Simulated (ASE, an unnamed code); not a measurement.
# Structural relaxation of fluorite-type ZrO2, displaced supercell (96 atoms), part 2 of 2

How does fluorite-type ZrO2, displaced supercell (96 atoms) relax, and what do bonds, charges and levels look like afterwards?

unnamed code; Kohn-Sham DFT, PBE, PAW (set soft_2), plane waves.

The cell: 32 Zr and 64 O. Sampling is at Γ alone, for a cell whose shortest periodic width is 10 Å.

So far. Step 3 (Relaxation): The relaxation changed the energy by -199 meV/atom, and atoms moved by 0.24 Å r.m.s., 0.45 Å at most.

## (4) Structure statistics after relaxation

Bonds before and after, by the cutoffs listed below:

```
pair  bonds before  bonds after  mean before (Å)  mean after (Å)  spread before (Å)  spread after (Å)
O-Zr           256          256            2.203           2.203              0.138             0.131
```

Density 6.28 g/cm³, 10.86 Å³ an atom.

g(r), total and by pair (bins of 0.2 Å):

```
r (Å)  total   O-O  O-Zr  Zr-Zr
 2.00   2.67  0.00  6.00   0.00
 2.20   0.00  0.00  0.00   0.00
 2.40   2.13  0.00  4.79   0.00
 2.60   2.64  5.95  0.00   0.00
 2.80   0.00  0.00  0.00   0.00
 3.00   0.00  0.00  0.00   0.00
 3.20   0.92  2.06  0.00   0.00
 3.40   0.15  0.35  0.00   0.00
 3.60   2.25  2.02  0.00  12.15
 3.80   0.04  0.08  0.00   0.00
 4.00   1.44  1.60  1.62   0.00
 4.20   2.60  0.00  5.86   0.00
 4.40   1.79  2.71  1.32   0.00
 4.60   0.00  0.00  0.00   0.00
 4.80   0.00  0.00  0.00   0.00
 5.00   1.00  1.51  0.00   3.02
 5.20   0.41  0.93  0.00   0.00
 5.40   1.18  0.00  2.66   0.00
 5.60   2.27  2.67  2.44   0.00
 5.80   0.24  0.55  0.00   0.00
 6.00   0.94  2.13  0.00   0.00
 6.20   1.49  1.34  0.00   8.05
 6.40   1.12  1.26  1.26   0.00
 6.60   1.06  0.00  2.39   0.00
 6.80   0.50  0.00  1.13   0.00
 7.00   0.00  0.00  0.00   0.00
 7.20   1.26  1.89  0.19   3.02
 7.40   1.45  0.59  2.66   0.00
```

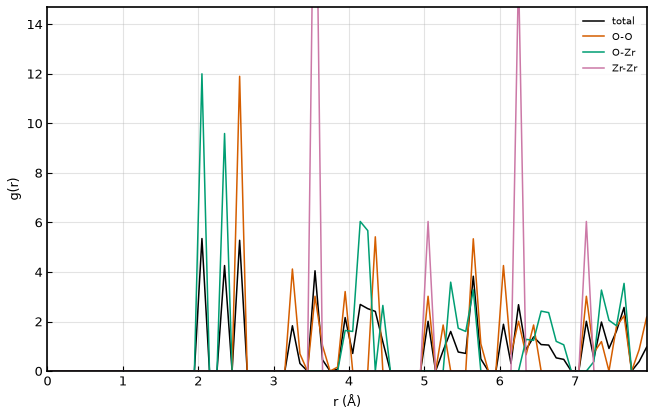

Pair distribution functions, with peaks cut at 14.

Bonds by pair of elements; cutoffs follow the first minimum of g(r), held within bounds set by covalent radii, and pairs that aren't listed don't count as bonded:

```
pair A-B  cutoff (Å)  bonds  mean length (Å)  spread (Å)  shortest (Å)  B about A  A about B
    O-Zr        2.82    256             2.20       0.131          2.06          4          8
```

How many atoms have how many bonded neighbours:

```
element  mean   4   8
      O     4  64   0
     Zr     8   0  32
```

Bond angles (no mean is given where the spread exceeds 20°):

```
  angle  count  mean (°)  spread (°)
 O-Zr-O    896         -           -
Zr-O-Zr    384       109         5.6
```

By these cutoffs all O atoms have 4 and all Zr atoms have 8 bonded neighbours.

## (5) Single point at the relaxed geometry

One more single point at the end of the walk gives the fuller output and checks the residual forces.

File input.yaml:

```yaml
crystal:
  lattice:
    - [10.14, 0.0, 0.0]
    - [0.0, 10.14, 0.0]
    - [0.0, 0.0, 10.14]
  atoms:
    - { symbol: Zr, position: [7.0e-05, 0.99808, 0.99835] }
    - { symbol: O, position: [0.12356, 0.12192, 0.14592] }
    - { symbol: O, position: [0.37405, 0.37265, 0.39592] }
    - { symbol: Zr, position: [3.0e-05, 0.24809, 0.24843] }
    [... 86 atom lines left out ...]
    - { symbol: Zr, position: [0.75017, 0.49808, 0.74831] }
    - { symbol: O, position: [0.87664, 0.62223, 0.85092] }
    - { symbol: O, position: [0.62646, 0.87274, 0.6009] }
    - { symbol: Zr, position: [0.7501, 0.74802, 0.49842] }
    - { symbol: O, position: [0.87664, 0.87383, 0.64567] }
    - { symbol: O, position: [0.62637, 0.62332, 0.89578] }
kpoints:
  mp_grid: { grid: [1, 1, 1] }
hamiltonian:
  xc: pbe
scf:
  occupations: { method: fixed }
output:
  forces: true
  stress: true
  populations: true
  dos:
    method: { smearing: { sigma: 0.15 } }
    de: 0.1
    projected: { site_lists: { O: [O], Zr: [Zr] } }
  eigenvalues: true
  write_density: true
  write_potential: true
  volumetric_format: npy
  elf: true
```

Started as:

```
$ dft run input.yaml --threads 4 --pin off --max-ram 8192MiB --backend cpu --events-out ev --progress --plain --runs-dir out
```

Numbers of over 12 decimals in the logs are rounded to 6 here.

The program printed:

```text
[...]
Crystal: 96 atoms, lattice volume = 1042.591 Å³
Basis set: ecut = 420 eV, 20341 PW (Γ), exchange–correlation on 144×144×144 points (8 copies of the dense FFT grid, shifted against one another)
Bands: 480, of which v1, the nominal top of the filled ones, is band 384 counted from 1 (383 counted from 0)
Symmetry: 1 space group operations
[...]
k-points: 1
[...]
SCF iter   1: F=—  HF=-170361.991646 eV  |F-HF|=—  |Δ(HF+E_count)|=         —  Δρ=3.71e-3  dr2=5.10e-2  ethr=1.77e-3  ⟨swp⟩=5.0  Hψ=1592  notcnv=0  defer=91
[...]
SCF iter   8: F=-170361.988680 eV  HF=-170361.988680 eV  |F-HF|=5.38e-9  |Δ(HF+E_count)|=   7.11e-8  Δρ=9.48e-7  dr2=1.01e-8  ethr=1.30e-11  ⟨swp⟩=17.0  Hψ=3345  notcnv=0
SCF 1 converged in 8 iterations: F = -170361.988680 eV  dr2 = 1.01e-8
[...]
SCF converged after 8 iterations
Free energy (F): -170361.988680 eV
[...]
Internal energy: -170361.988680 eV  (E = F + TS)
E sigma→0 (E₀):  -170361.988680 eV
Fermi energy:    11.880191 eV
[...]
--- Forces (eV/Å), atoms counted from 1 ---
  atom   1  Zr     0.00109075     0.00273423     0.00821007
  atom   2  O     -0.01026415    -0.00978411    -0.01145747
  atom   3  O      0.02264457     0.02636241    -0.00315750
  atom   4  Zr    -0.00078088     0.00288905     0.00221403
  atom   5  O     -0.01014317     0.00578304    -0.00415338
  atom   6  O      0.02918195    -0.03521603    -0.00080405
  atom   7  Zr     0.00875557    -0.00554053     0.00533406
  atom   8  O      0.00245748    -0.01624474     0.00804126
  atom   9  O     -0.02748791     0.02569299     0.00223372
  atom  10  Zr    -0.00277436     0.01156475    -0.00997699
  atom  11  O     -0.00012318     0.00848733    -0.00735984
  atom  12  O     -0.04242333    -0.04886437     0.00439426
  atom  13  Zr     0.00191716    -0.00545083    -0.02036883
  atom  14  O      0.00210168    -0.02749127    -0.00035862
[...]
atom  95  O     -0.00423812     0.03615359     0.01648145
  atom  96  O     -0.02483556    -0.02789945    -0.00143105
  max |Σ_I F_I| component: 3.99e-5 eV/Å
--- Stress (GPa, compression-positive) ---
        9.647379       0.001171       0.003619
        0.001171       9.638235      -0.000360
        0.003619      -0.000360      16.655838
  P = ⅓ Tr σ = 11.9805 GPa (119.805 kbar)
--- Band table (eV) ---
[...]
--- Löwdin populations: 96 sites ---
  site symbol       q [e]
     0     Zr     10.5462
     1      O      6.6730
     2      O      6.6729
[...]
95      O      6.6731
  spilling = 0.004225 (of n_electrons = 768.000000)
```

The job ended after 6.5 s (4 threads of AMD EPYC 9R45, shared host; peak memory 1.7 GiB; 24 s of CPU time).

The run gave:

```
free energy                                      : -170361.9887 eV
free energy per atom                             : -1774.6040 eV/atom
SCF cycles                                       : 8
pressure                                         : 11.98 GPa
r.m.s. force component                           : 0.01762 eV/Å
longest force                                    : 0.06486 eV/Å
Fermi energy                                     : 11.88 eV
gap (highest filled to lowest empty level) : 3.882 eV
spilling of the projection                       : 0.004225
```

Löwdin charges by element (they lack the spilled electrons, 0.034 e an atom on average):

```
element  coordination  atoms  mean charge (e)  spread   least    most
      O           all     64           -0.673  1.0e-4  -0.673  -0.673
     Zr           all     32             1.45  0.0045    1.44    1.45
```

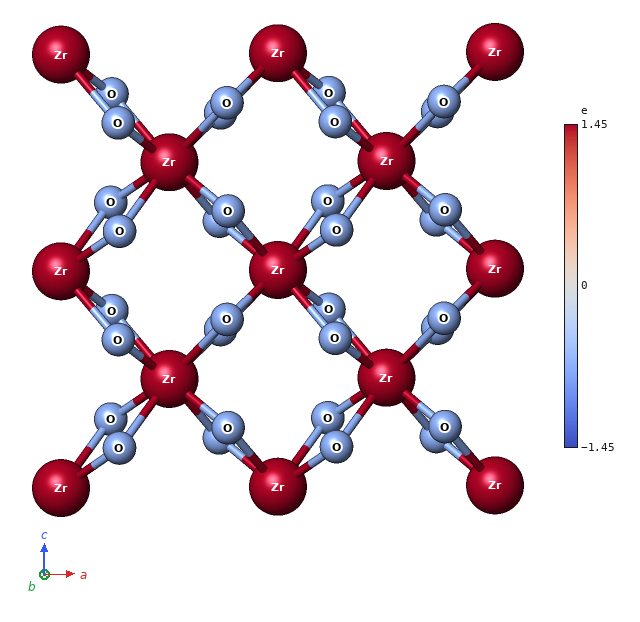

Atoms coloured by Löwdin charge. Drawn is a slice 4 Å thick, seen along the normal of the ac plane.

Density of states as counts of states in windows of 1 eV (from the Fermi level), total and the larger projections:

```
from (eV)  to (eV)  total   O p  Zr d
      -14       -6    0.0   0.0   0.0
       -6       -5    6.3   4.0   1.8
       -5       -4   70.0  49.5  17.9
       -4       -3   60.0  41.6  16.2
       -3       -2   93.1  77.9   9.0
       -2       -1   70.9  60.9   7.2
       -1        0   73.7  67.7   4.5
        0        1   10.0   9.5   0.3
        1        3    0.0   0.0   0.0
        3        4    1.5   0.0   1.5
        4        5   57.7   3.8  52.3
```

With fixed occupations the program's Fermi level is the highest filled level; weight inside the gap is the broadening of levels at its edges.

Between -26 and -14 eV lie 297 more states.

The stored curve holds about 681 of the 768 electrons; the rest, give or take the few that broadening carries across the Fermi level, lie in deeper levels below its range.

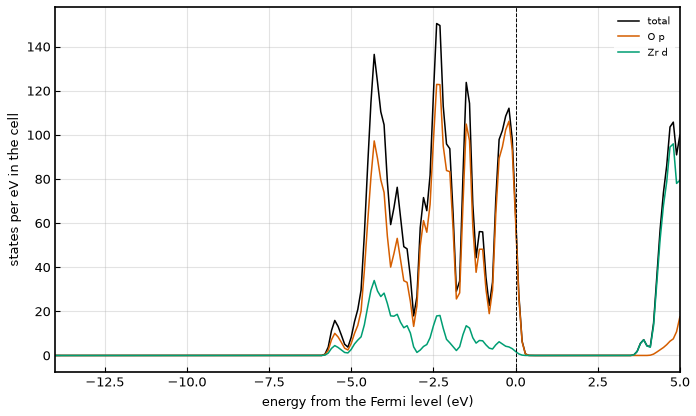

Total and projected density of states, with the broadening of the input.

The levels nearest the highest filled one (over half full), pooled over k-points and spins:

```
level less the highest filled one (eV)  occupation
                                -0.103           2
                               -0.0763           2
                               -0.0029           2
                                -0.002           2
                               -6.0e-4           2
                                     0           2
                                  3.88           0
                                  4.33           0
                                  4.33           0
                                  4.34           0
                                  4.34           0
                                  4.49           0
```

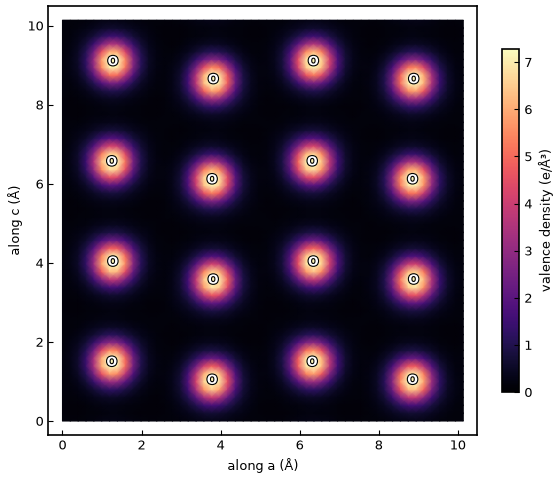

Valence density in the ac plane at fractional y = 0.122, with atoms of O within 0.2 Å of it. It is the smooth field of the valence electrons, not physical close to the nuclei.

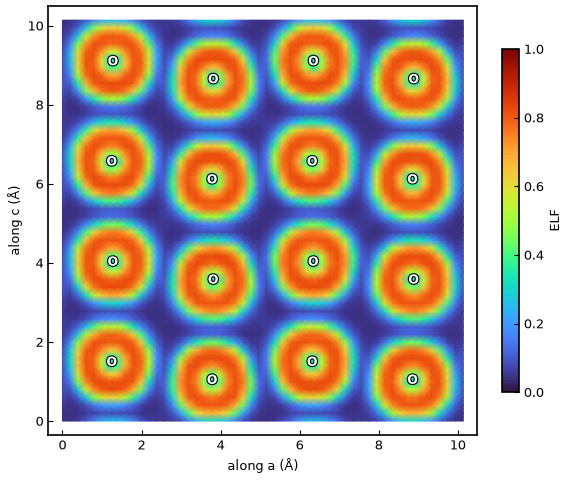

ELF in the ac plane at fractional y = 0.122, with atoms of O within 0.2 Å of it. It is the smooth field of the valence electrons, not physical close to the nuclei.

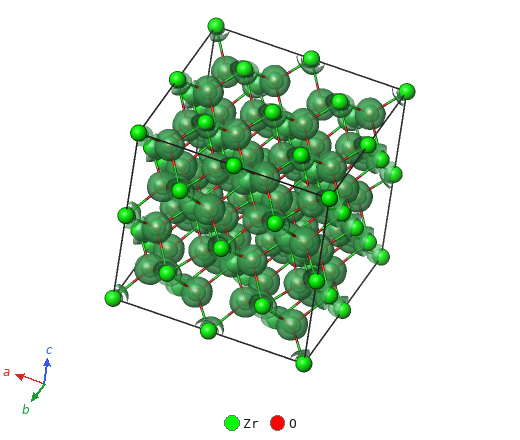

Surface of ELF = 0.77.

Mean Löwdin charges: O -0.67, Zr +1.45 e (they miss 0.42 % of the electrons, so they add up to more than the cell's charge). The largest share in the top eV of filled states is O p (94 % of the projected weight), and in the lowest eV of empty states Zr d (93 % of the projected weight).

Local excerpt of 11 atoms (numbers count through the whole input) about O65, picked at random; x, y, z are measured from there.

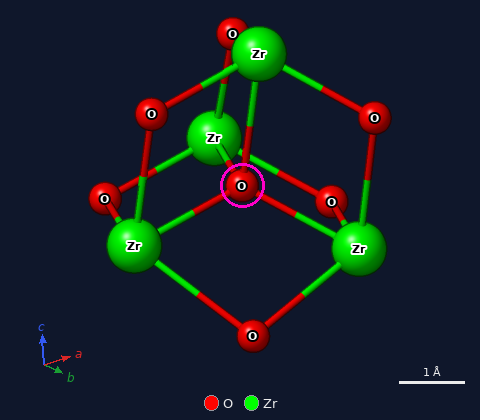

The atoms of the table, within 2.6 Å (arrows a, b, c point along x, y, z); some may hide others; the central atom is ringed.

```
atom      x      y      z  distance (Å)  bonds  Löwdin charge (e)
 O65   0.00   0.00   0.00          0.00      4              -0.67
Zr64  -1.25  -1.28  -1.04          2.07      8               1.45
Zr91   1.28   1.26  -1.04          2.08      8               1.45
Zr73  -1.25   1.26   1.50          2.32      8               1.45
Zr58   1.28  -1.28   1.50          2.35      8               1.44
 O69   0.03  -0.01  -2.54          2.54      4              -0.67
 O57   0.03  -0.01   2.54          2.54      4              -0.67
 O96   0.03   2.53   0.45          2.57      4              -0.67
 O15  -2.53  -0.01   0.46          2.57      4              -0.67
 O63   2.54  -0.01   0.45          2.58      4              -0.67
 O72   0.03  -2.54   0.46          2.58      4              -0.67
```

The column of bonds counts only the pairs O-Zr within 2.82 Å; other neighbours, such as metal atoms beside each other in a compound, aren't counted, and periodic images can show an atom twice.

## (6) Another setting: basis.ecutwfc = "600 eV" and total_charge = -1

Changed here: basis.ecutwfc = "600 eV" and total_charge = -1.

input.yaml, the sections that differ from step 5:

```yaml
crystal:
  lattice:
    - [10.14, 0.0, 0.0]
    - [0.0, 10.14, 0.0]
    - [0.0, 0.0, 10.14]
  atoms:
    [... the 96 atom lines of step 2 ...]
output:
  forces: true
  stress: true
  populations: true
  dos:
    method: { smearing: { sigma: 0.1 } }
    de: 0.1
    projected: { site_lists: { O: [O], Zr: [Zr] } }
  eigenvalues: true
basis:
  ecutwfc: "600 eV"
total_charge: -1
# kpoints, hamiltonian, scf: as in step 5
```

The program printed:

```text
Error: inconsistent input (scf.occupations.method, magnetization): a σ = 0 step fill (method: fixed, or a smearing width below the step floor) cannot realise an odd electron count (769) without a locked total moment — the per-k integer fill puts the same N_el/2 bands in each spin channel; [...]
```

Elapsed: 0.03 s, on 4 threads; peak memory 0.096 GiB.

The input was rejected at the start.

The program's message: “Error: inconsistent input (scf.occupations.method, magnetization): a σ = 0 step fill (method: fixed, or a smearing width below the step floor) cannot realise an odd electron count (769) without a lock …”

Runs without a result: basis.ecutwfc = "600 eV" and total_charge = -1 (refused).

## (7) Summary of results

| Item | Value |
| --- | --- |
| energy change in the relaxation | -199.3 meV/atom |
| r.m.s. displacement | 0.237 Å |
| largest displacement | 0.449 Å |
| free energy per atom | -1774.6040 eV/atom |
| density | 6.28 g/cm³ |
| pressure | 11.98 GPa |
| r.m.s. force component | 0.01762 eV/Å |
| gap (highest filled to lowest empty level) | 3.882 eV |
| wall time of the 3 DFT runs | 38 s |

Relaxation lowers the energy by 199 meV/atom and moves atoms by 0.24 Å r.m.s.; the r.m.s. force component goes from 1.6 to 0.018 eV/Å, the pressure goes from 16 to 12 GPa, and the gap from 2.63 to 3.88 eV. By the final cutoffs no bond was broken or made. From the first step to the last the energy fell by 19.133 eV, and the largest move was 0.45 Å (O92). By these cutoffs all O atoms have 4 and all Zr atoms have 8 bonded neighbours. The highest filled and lowest empty levels differ by 3.88 eV at Γ alone; the mesh holds the band edges only if they fold onto it, so the gap at this level can be narrower or closed, while semilocal functionals tend to narrow gaps against experiment.

**Limits.** The stress is far from hydrostatic: its diagonal is 9.6, 9.6, 16.7 GPa, compression counted positive. The pressure of 12 GPa says that the cell would expand at this level of theory.

[Logs are printed without paths, hosts, clocks, repeated set-up lines and the standing remarks that a program may print on its own settings, such as how far it seeks lower states.]

[Hosts, paths, dates, database ids (printed as entryN), source tags and the programs' standing remarks are cut or masked in the printed files.]
